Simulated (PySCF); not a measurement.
# Spin–spin coupling calculation of Ge$_{2}$O$_{2}$F$_{4}$

System: Ge$_{2}$O$_{2}$F$_{4}$.
Method: B3LYP/pcJ-1 Ge:pcSseg-1 indirect spin-spin coupling, non-relativistic, gas phase (PySCF 2.14.0).

The geometry comes from this level: PBE0-D3(BJ)/def2-SVP. Figures and captions count atoms from 1; the log counts them from 0 in places.

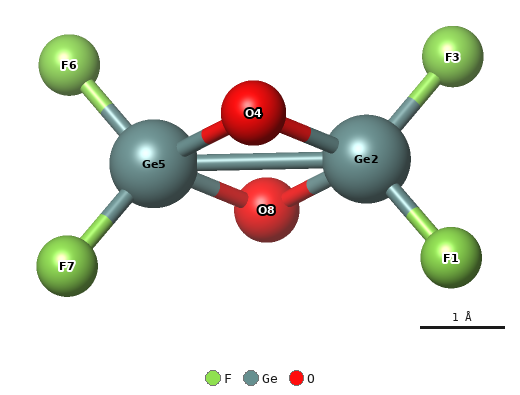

Fig. 1: The structure (ball-and-stick view, seen at a tilt; atoms are numbered from 1 in the order of the input). Sticks mark near contacts. Bond lengths as drawn: F–Ge 1.70 Å, Ge–Ge 2.55 Å and Ge–O 1.79 Å.

### Input
```
{"job": {"kind": "j", "xc": "B3LYP", "basis": "pcJ-1"}, "charge": 0, "multiplicity": 1}
F      2.439516    -1.044208     0.024008
Ge     1.227864     0.151273     0.019284
F      2.047633     1.643180     0.058945
O     -0.057124    -0.049199     1.245032
Ge    -1.295697    -0.212293    -0.034115
F     -2.504314     0.986405    -0.039375
F     -2.118766    -1.702071    -0.072306
O     -0.009968    -0.013320    -1.260688
```

The first line tells a small driver script what to run in PySCF; the rest is the geometry in Å.

Launch command:
```bash
OMP_NUM_THREADS=1 python <driver script> task.json out
```

### What the program printed
```
coarse grid: 46392 points
cycle   1  E = -4703.1701379463  dE = -4.645e-02  |g| = 2.100e+00  |ddm| = 3.676e+00
cycle   2  E = -4702.1585216710  dE =  1.012e+00  |g| = 3.334e+00  |ddm| = 3.218e+00
cycle   3  E = -4703.6941020716  dE = -1.536e+00  |g| = 2.057e-01  |ddm| = 2.182e+00
cycle   4  E = -4703.6992558326  dE = -5.154e-03  |g| = 9.661e-02  |ddm| = 1.325e-01
cycle   5  E = -4703.7001989720  dE = -9.431e-04  |g| = 2.204e-02  |ddm| = 4.548e-02
cycle   6  E = -4703.7002709186  dE = -7.195e-05  |g| = 5.487e-03  |ddm| = 1.393e-02
cycle   7  E = -4703.7002750630  dE = -4.144e-06  |g| = 6.952e-04  |ddm| = 2.900e-03
final grid: 94912 points
cycle   8  E = -4703.7002676176  dE =  1.438e-07  |g| = 1.592e-03  |ddm| = 1.557e-03
cycle   9  E = -4703.7002654705  dE =  2.147e-06  |g| = 3.825e-03  |ddm| = 3.127e-03
cycle  10  E = -4703.7002680635  dE = -2.593e-06  |g| = 1.020e-04  |ddm| = 2.218e-03
cycle  11  E = -4703.7002680649  dE = -1.352e-09  |g| = 3.982e-05  |ddm| = 7.444e-05
cycle  12  E = -4703.7002680651  dE = -2.310e-10  |g| = 8.052e-06  |ddm| = 2.236e-05
```

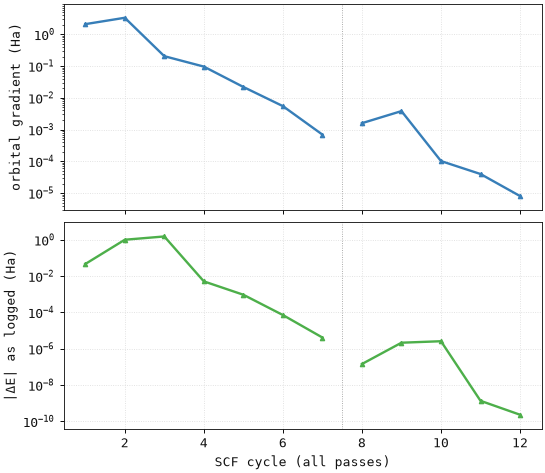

Fig. 2: Convergence of the self-consistent field: orbital gradient and size of the energy change against the SCF cycle. The dotted line marks the change from a coarse to the final integration grid. The first 7 cycles use a coarse grid, the final grid takes over at cycle 8, and the field converges after 12 cycles in all.

```
converged SCF energy = -4703.7002680651

Indirect spin-spin couplings (Hz)
  i      j    bonds     total        FC       PSO       DSO        SD
  0 F    2 F    2   -218.919   -79.866  -178.874    -1.797    41.618
  0 F    3 O    2     13.125     6.813    10.778     0.247    -4.713
  0 F    5 F    3    -10.592    -0.752   -10.061    -2.671     2.893
  0 F    6 F    3      1.753    -1.449     3.846    -0.937     0.293
  0 F    7 O    2     13.165     6.822    10.816     0.246    -4.718
  2 F    3 O    2     13.194     6.825    10.832     0.244    -4.707
  2 F    5 F    3      1.798    -1.440     3.849    -0.927     0.316
  2 F    6 F    3    -10.588    -0.751   -10.064    -2.670     2.897
  2 F    7 O    2     13.131     6.815    10.798     0.246    -4.727
  3 O    5 F    2     13.166     6.822    10.817     0.245    -4.718
  3 O    6 F    2     13.121     6.809    10.788     0.246    -4.723
  3 O    7 O    2    -15.389    -7.624    -8.347    -0.002     0.585
  5 F    6 F    2   -218.915   -79.860  -178.895    -1.799    41.640
  5 F    7 O    2     13.146     6.815    10.809     0.246    -4.724
  6 F    7 O    2     13.155     6.815    10.812     0.245    -4.718
```

### Key numbers

```csv
quantity,value
outcome,converged
total energy,−4703.700268 hartree
HOMO,−10.23 eV
LUMO,−2.96 eV
dipole moment,0.01 D
hardware,"1 CPU thread, shared host"
wall time,75 s
peak memory,1 GiB
```

### Notes

Spin–orbit coupling is left out, which matters for the heavy atoms.

Hardware used: one thread of Arm Neoverse V2. The machine was shared with other jobs.
